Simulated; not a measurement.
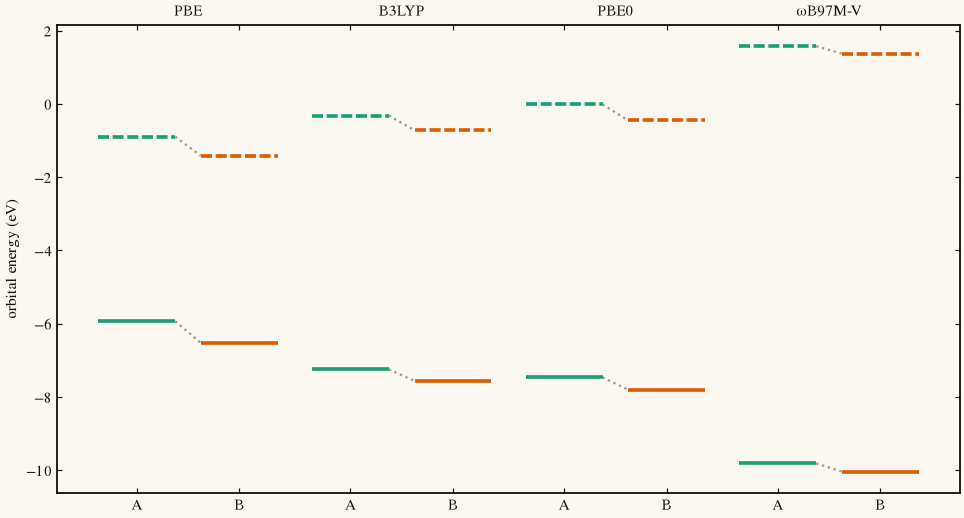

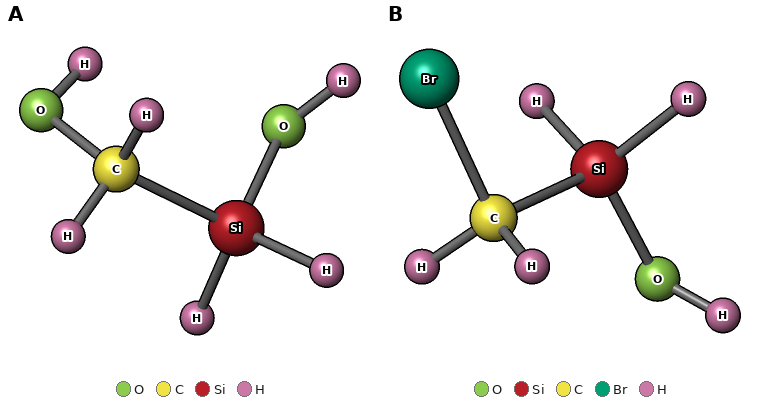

One change: A, CH₆O₂Si (SMILES OC[SiH2]O), becomes B, CH₅BrOSi (SMILES O[SiH2]CBr). OH on C is replaced by Br. HOMO (solid) and LUMO (dashed) computed in def2-TZVPP at PBE0-D4/def2-TZVP geometries, both minima by their frequencies, gas phase. Empty levels above zero depend strongly on the basis.

Question: What does the change do to HOMO and LUMO?

Answer: PBE: the HOMO falls by 0.59 eV, the LUMO falls by 0.52 eV, and the separation goes from 5.04 to 5.10 eV. B3LYP: the HOMO falls by 0.32 eV, the LUMO falls by 0.40 eV, and the separation goes from 6.93 to 6.84 eV. PBE0: the HOMO falls by 0.34 eV, the LUMO falls by 0.44 eV, and the separation goes from 7.45 to 7.36 eV. ωB97M-V: the HOMO falls by 0.22 eV, the LUMO falls by 0.20 eV, and the separation goes from 11.39 to 11.41 eV.

Question: Do the functionals agree on the effect?

Answer: They agree on the direction for both levels; the HOMO shift lies between −0.59 and −0.22 eV and the LUMO shift between −0.52 and −0.20 eV, while the separations themselves differ by up to 6.4 eV between functionals.

Note: one conformer of each flexible molecule.
